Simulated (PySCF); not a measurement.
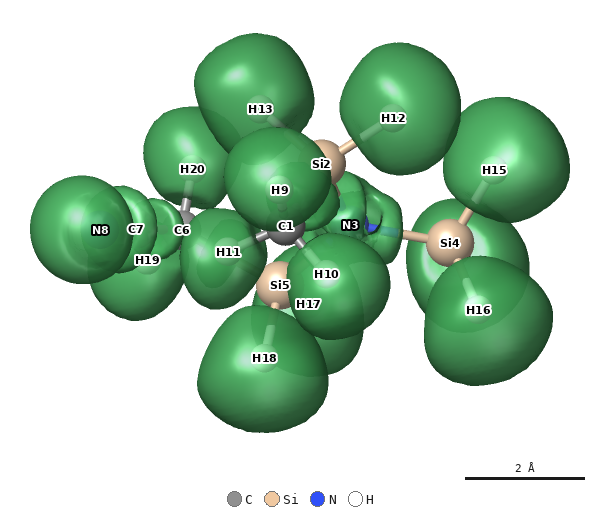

*C3H12N2Si3 (SMILES C[SiH2]N([SiH3])[SiH2]CC#N). Isosurface of the electron localisation function at 0.8 (green), seen from one side. Only the valence region is drawn (cores and ρ < 0.01 e/Å³ removed).*

Geometry: GFN2-xTB.

Method: PBE0/pcSseg-1, SCF density, gas phase, non-relativistic (PySCF).

The calculation's input:

```
{"job": {"kind": "nmr", "xc": "PBE0", "basis": "pcSseg-1"}, "charge": 0, "multiplicity": 1}
C      1.710038     1.652875    -0.124512
Si     1.090976     0.117980    -1.040521
N      0.238426    -0.967036     0.061158
Si     1.026428    -2.410941     0.655338
Si    -1.199165    -0.439145     0.869735
C     -2.344409     0.525970    -0.327674
C     -1.913238     1.871097    -0.488964
N     -1.550643     2.953587    -0.586608
H      2.393065     2.222613    -0.746449
H      2.233358     1.390716     0.791294
H      0.884291     2.308532     0.135985
H      2.205163    -0.656801    -1.592508
H      0.154431     0.457678    -2.116956
H     -0.021177    -3.366081     1.011016
H      1.858767    -2.929411    -0.425072
H      1.831305    -2.091367     1.838174
H     -1.966980    -1.619988     1.276711
H     -0.908762     0.416133     2.027199
H     -3.354902     0.535792     0.081277
H     -2.372120     0.038476    -1.301661
```

Run with:

```sh
OMP_NUM_THREADS=1 python probes_run.py task.json out
```

> What do the ELF domains correspond to?

The surface consists of one region between bonded C–C atoms (shared pairs), one region between bonded C–N atoms (shared pairs), two regions between bonded C–Si atoms (shared pairs), twelve regions around hydrogen nuclei, one region on N in which the atom's valence shell and bonds are merged and one lobe on N, pointing away from the bonds (lone pairs).

Values along some short contacts:
C–N (1.15 Å): the ELF peaks at about 0.85 between the atoms (a short, multiple covalent bond). C–C (1.42 Å): the ELF peaks at about 0.95 between the atoms; localised, covalent bonding.

The PBE0/pcSseg-1 NMR shielding run behind this (20 atoms in its input) took 3.1 min of wall time on one thread of Intel Xeon at 2.5 GHz, with a peak memory of 1 GiB. The host was shared, so the time is rough.
